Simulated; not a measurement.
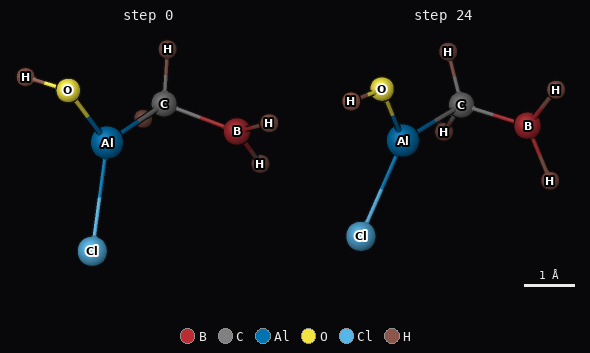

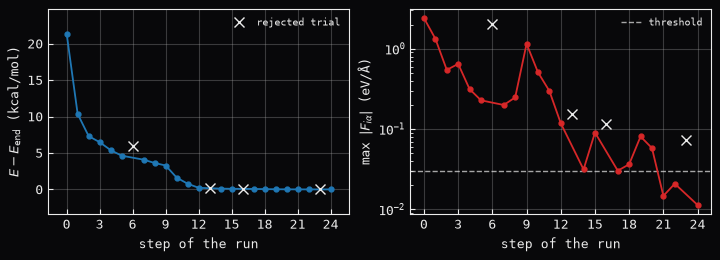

First and last geometry of a relaxation of CH₅AlBClO (coarse preliminary run), with the history of the run. The picture is a ball-and-stick view, seen at a tilt.

The start comes from a force field.

The calculation used RKS PBE-D4/def2-SVP.

The input:
```yaml
crystal:
  periodic: [false, false, false]
  atoms:
    - {symbol: B, position_ang: [-0.318800, 1.023700, 1.425500]}
    - {symbol: C, position_ang: [-0.836700, 0.028000, 0.307100]}
    - {symbol: Al, position_ang: [0.648100, -0.357700, -0.939800]}
    - {symbol: O, position_ang: [1.379900, -2.064600, -1.099400]}
    - {symbol: Cl, position_ang: [1.607300, 1.268600, -2.108400]}
    - {symbol: H, position_ang: [0.501000, 0.803700, 2.163100]}
    - {symbol: H, position_ang: [-0.870900, 2.122800, 1.503700]}
    - {symbol: H, position_ang: [-1.636100, 0.476600, -0.280800]}
    - {symbol: H, position_ang: [-1.159900, -0.891200, 0.839300]}
    - {symbol: H, position_ang: [0.769300, -2.461000, -1.807400]}
basis:
  gaussian: {orbitals: def2-SVP}
hamiltonian: {xc: pbe, dispersion: d4}
relax: {f_tol: 0.03, max_steps: 200}
```

Launched with:
```bash
dft run in.yaml --threads 4 --pin off --events-out ev --progress --plain --max-ram 10444MiB
```

> Did the run converge, and what did it change?

It converged. H10 moves most after the best rigid fit: 1.17 Å. By element the largest moves are H 1.17 Å, Cl 0.82 Å, O 0.48 Å, C 0.27 Å, Al 0.27 Å, B 0.22 Å. Near-neighbour distances that change, for instance: Al3–O4 1.864 → 1.710 Å, Al3–Cl5 2.220 → 2.116 Å, B1–H6 1.125 → 1.220 Å, B1–C2 1.584 → 1.524 Å. Among the angles between lasting bonds that change: Al3–O4–H10 100.4° → 123.3°, B1–C2–H9 106.1° → 118.2°, B1–C2–Al3 108.8° → 98.1°. Among other motions, groups turn about Al3–O4 by about 90°, C2–Al3 by about 30°, B1–C2 by about 30°. After 20 accepted moves (24 points after the start) the energy has fallen by 21.4 kcal/mol. Largest force component: 2.4 eV/Å at the start, 0.011 eV/Å at the end. The line search rejected the trial steps at points 6, 13, 16, 23 of the run, counted from 0. The forces were under the threshold at step 21 (counted from 0), but the run went on from there. The run took 26 s on 4 threads of AMD EPYC 7B13, on a shared host.

```tsv
step	E − E(0), kcal/mol	largest force component, eV/Å	note
0	0.00	2.4054	
1	-11.01	1.3306	
2	-14.06	0.5451	
3	-14.89	0.6475	
4	-15.98	0.3145	
5	-16.75	0.2280	
6	-15.44	2.0539	rejected
7	-17.29	0.1994	
8	-17.75	0.2478	
9	-18.09	1.1510	
10	-19.76	0.5086	
11	-20.59	0.2981	
12	-21.16	0.1182	
13	-21.15	0.1521	rejected
14	-21.27	0.0314	
15	-21.29	0.0906	
16	-21.28	0.1171	rejected
17	-21.31	0.0303	
18	-21.33	0.0365	
19	-21.35	0.0809	
20	-21.36	0.0579	
21	-21.37	0.0148	
22	-21.37	0.0209	
23	-21.36	0.0728	rejected
24	-21.37	0.0114
```
